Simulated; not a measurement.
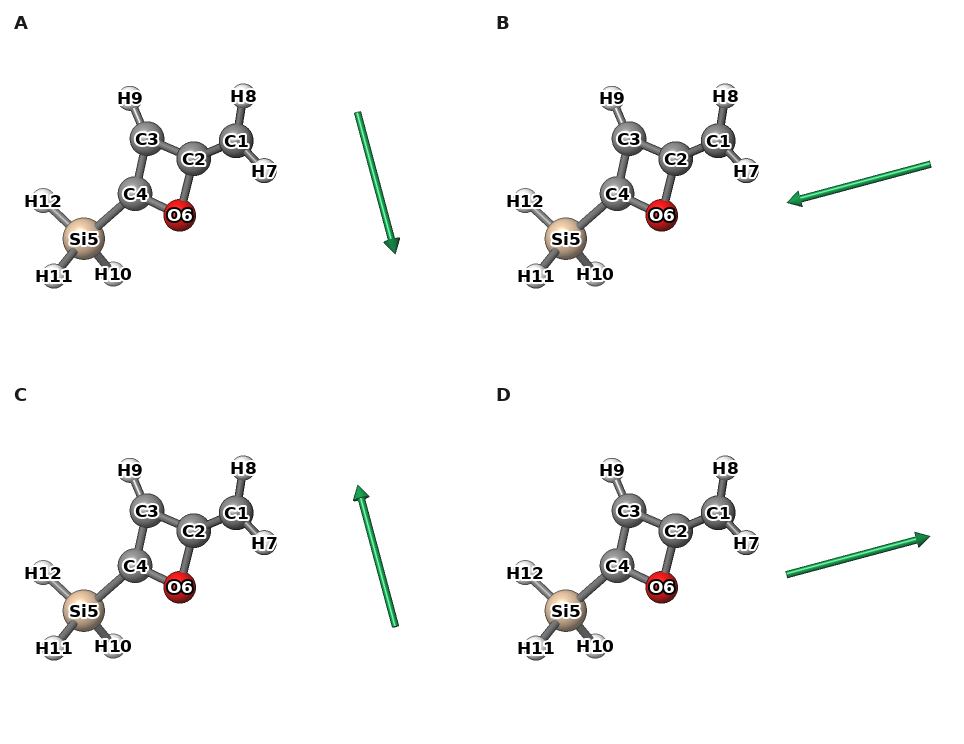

The same molecule four times, each with an arrow. The computed structure is the end point of a PBE-D4/def2-SVP optimisation. No frequency run is at hand to confirm it as a minimum. Level of theory: RKS PBE-D4/def2-SVP.

### Which arrow points along the dipole moment, from the negative to the positive end?

C. The dipole moment is 1.14 D; it points from the side of H10, H11 to the side of H9 (the outermost atoms at the two ends).

Time and hardware: the run behind this (12 atoms in its input) needed 13 s (wall time) on 4 threads of Arm Neoverse V1. The host was shared with other jobs. The program was a development build.
